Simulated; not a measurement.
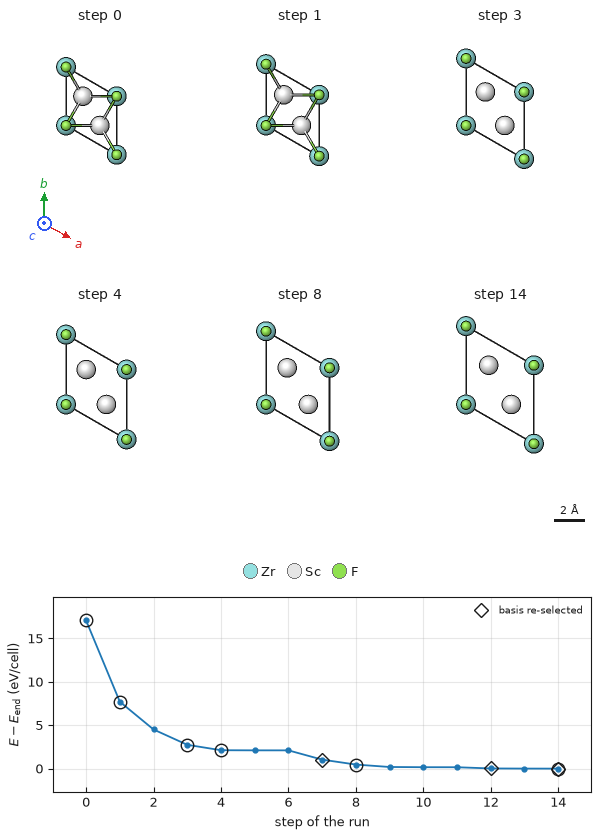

Frames of a relaxation of solid ZrSc₃F₂ (a generated structure, set up in P6/mmm) (coarse preliminary run), marked on the history of the run. A ball-and-stick model of the cell of the calculation, seen along the c axis.

Theory: DFT PBE, scalar-relativistic, plane waves, PAW.

The input:
```yaml
crystal:
  lattice:
    - [3.96899281, 0.0, 0.0]
    - [-1.9844964, 3.4372486, 0.0]
    - [0.0, 0.0, 7.6977031]
  atoms:
    - { symbol: Zr, position: [0.0, 0.0, 0.0] }
    - { symbol: Sc, position: [0.33333333, 0.66666667, 0.0] }
    - { symbol: Sc, position: [0.66666667, 0.33333333, 0.0] }
    - { symbol: Sc, position: [0.0, 0.0, 0.5] }
    - { symbol: F, position: [0.0, 0.0, 0.78760028] }
    - { symbol: F, position: [0.0, 0.0, 0.21239972] }
basis:
  ecutwfc: 420
kpoints:
  mp_grid: { grid: [6, 6, 2] }
hamiltonian:
  xc: pbe
scf:
  occupations: { method: gaussian, width: 0.1 }
  lower_state_search: "off"
output:
  forces: true
  stress: true
  eigenvalues: true
relax:
  adjacent_minimum: "off"
  f_tol: 0.04
  max_steps: 70
  cell: { stress_tol: 0.4 }
```

Command:
```bash
dft run input.yaml --threads 1 --pin off --max-ram 2560MiB --backend cpu --events-out ev --progress --plain --runs-dir out
```

> What happens along the run?

Over 11 accepted moves (14 points after the start) the energy falls by 17.077 eV per cell of the calculation. Largest force component: 22 eV/Å at the start, 0.0087 eV/Å at the end. The pressure goes from 70.85 to 0.26 GPa. At 3 points the geometry stayed and the basis and grid were re-selected for the new cell (energy shift of 1.068 eV per cell of the calculation at most each time). The largest moves relative to the cell, 0.43 Å, are those of F5 and F6. F6 goes along +c. Sc and Zr stay in place. Cell: a = b 3.969 → 5.320 Å (+34.0 %), c 7.698 → 8.222 Å (+6.8 %). Volume +91.9 %. Some distances before and after: Sc2–F5 2.815 → 3.763 Å, Zr1–Sc2 2.291 → 3.072 Å, Sc2–Sc3 2.291 → 3.072 Å, Zr1–F5 1.635 → 2.174 Å. The space group stays P6/mmm (No. 191). Energy changes below include the shifts from bases selected anew. From step 0 to 1: F atoms move most (0.19 Å), volume +13.4 %, energy −9.364 eV per cell of the calculation. From step 1 to 3: F atoms move most (0.20 Å), volume +21.3 %, energy −4.967 eV per cell of the calculation. From step 3 to 4: F atoms move most (0.04 Å), volume +10.7 %, energy −0.625 eV per cell of the calculation. From step 4 to 8: F atoms move most (0.02 Å), volume +10.9 %, energy −1.653 eV per cell of the calculation. From step 8 to 14: F atoms move most (0.03 Å), volume +13.7 %, energy −0.468 eV per cell of the calculation.

Limits of the set-up: the k-point mesh may be coarse for a cell with partly filled bands; without a dispersion correction the spacing of layers or molecules that only dispersion holds together is unreliable.

The PBE cell relaxation behind this (6 atoms in its input) took 76 s of wall time on one thread of Arm Neoverse V2, with a peak memory of 0.47 GiB. The host was shared, so the time is rough. The program was a development build.
